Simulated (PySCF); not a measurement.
## Run report: H₂, geometry relaxation

H₂, computed with RKS PBE0-D4/def2-TZVP, density fitting (PySCF 2.14.0).

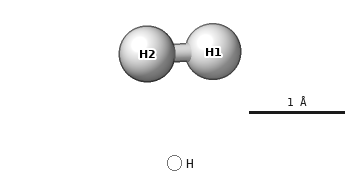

*The input geometry (ball-and-stick view, seen at a tilt; atoms are numbered from 1 in the order of the input).*

Input file:
```python
import json, numpy as np
from pyscf import gto, scf, dft, mp, cc
EV, BOHR = 27.211386245988, 0.529177210903
mol = gto.M(atom="""
H 1.028744 -0.445608 2.327120
H 1.747277 -0.333502 2.152608
""", basis="def2-tzvp", charge=0, spin=0, max_memory=8670, verbose=0)
def mean_field(mol, dm=None):
    mf = dft.RKS(mol, xc="pbe0").density_fit()
    mf.conv_tol = 1e-9; mf.grids.level = 4
    mf.kernel(dm0=dm)
    if not mf.converged: mf = mf.newton().run(mf.mo_coeff, mf.mo_occ)
    assert mf.converged
    return mf
def d4(mol):
    from pyscf.dispersion.dftd4 import DFTD4Dispersion
    real = gto.M(atom=[(mol.atom_pure_symbol(i), mol.atom_coord(i)) for i in range(2)], unit='B', charge=mol.charge, spin=None, basis='def2-svp', verbose=0)
    r = DFTD4Dispersion(real, xc="pbe0", atm=True).get_dispersion(grad=True); return r["energy"], r["gradient"]
def energy_and_gradient(mol, dm=None):
    mf = mean_field(mol, dm); e, g = d4(mol)
    return mf, (mf.e_tot + e) * EV, (mf.nuc_grad_method().kernel()[:2] + g) * EV / BOHR
out = {}
# rational-function steps on a BFGS-updated Hessian; the first Hessian (eV/A^2) comes from GFN2-xTB
H = np.load("h0.npy"); x = mol.atom_coords(unit="A").ravel(); dm = old = None; trust = 0.2; steps = []
for it in range(90):
    mol.set_geom_(x.reshape(-1, 3), unit="A"); mf, e, g = energy_and_gradient(mol, dm); g = g.ravel(); dm = mf.make_rdm1()
    print(f"relax step {it + 1}: E = {e:.6f} eV, largest force component {abs(g).max():.4f} eV/A", flush=True); steps.append([e, x.reshape(-1, 3).tolist(), (-g).reshape(-1, 3).tolist()])
    if abs(g).max() < 0.008: out['converged'] = True; break
    if old is not None:
        s, z = x - old[0], g - old[1]
        if s @ z > 1e-8: H = H + np.outer(z, z) / (s @ z) - np.outer(H @ s, H @ s) / (s @ H @ s)
        trust = max(0.03, trust / 2) if e > old[2] + 1e-4 else min(0.35, trust * 1.3)
    w, V = np.linalg.eigh(H); w = np.maximum(abs(w), 0.08); f = V.T @ g; M = np.diag(np.append(w, 0.0)); M[-1, :-1] = M[:-1, -1] = f
    dx = V @ (-f / (w - np.linalg.eigvalsh(M)[0])); big = np.linalg.norm(dx.reshape(-1, 3), axis=1).max(); dx *= min(1, trust / big)
    old = (x, g, e); x = x + dx
out.update(energy=e, forces=steps[-1][2], positions=steps[-1][1], steps=steps)
out['s2'] = mf.spin_square()[0]; out['nelec'] = mol.nelec
print(f"Total energy {out['energy']:.6f} eV, <S^2> {out['s2']:.4f}")
json.dump(out, open("out.json", "w"), default=float)
```

Command:
```bash
OMP_NUM_THREADS=4 python run.py
```

The program's output:
```
relax step 1: E = -31.790739 eV, largest force component 0.0633 eV/A
relax step 2: E = -31.790799 eV, largest force component 0.0082 eV/A
relax step 3: E = -31.790800 eV, largest force component 0.0000 eV/A
```

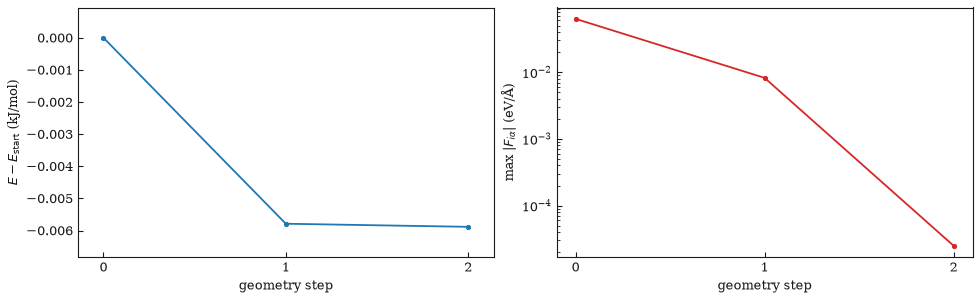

*Progress of the relaxation, step by step (the first geometry is step 0 here and step 1 in the log).*

No atom moves by more than 0.005 Å after the best rigid fit. Over 2 geometry steps the energy falls by 0.01 kJ/mol. Largest force component: 0.063 eV/Å at the start, under 0.0001 eV/Å at the end.

```
Total energy -31.790800 eV, <S^2> 0.0000
```

Trajectory as extended XYZ (Å, eV, eV/Å), 3 frames, from step=1 to step=3:
```
2
Properties=species:S:1:pos:R:3:forces:R:3 step=1 energy=-31.79074
H     1.0287   -0.4456    2.3271    0.0633   0.0099  -0.0154
H     1.7473   -0.3335    2.1526   -0.0633  -0.0099   0.0154
2
Properties=species:S:1:pos:R:3:forces:R:3 step=2 energy=-31.79080
H     1.0297   -0.4455    2.3269   -0.0082  -0.0013   0.0020
H     1.7463   -0.3337    2.1528    0.0082   0.0013  -0.0020
2
Properties=species:S:1:pos:R:3:forces:R:3 step=3 energy=-31.79080
H     1.0296   -0.4455    2.3269    0.0000   0.0000   0.0000
H     1.7464   -0.3336    2.1528    0.0000   0.0000   0.0000
```

Summary:

| quantity | value |
| --- | --- |
| outcome | converged |
| total energy | −31.7908 eV |
| largest force (length of the vector) at the end | under 0.001 eV/Å |
| hardware | 4 threads of Intel Xeon, 54 GiB of memory available, shared host |
| wall time | 0.9 s (CPU time 1.6 s) |
| peak memory | 0.16 GiB |
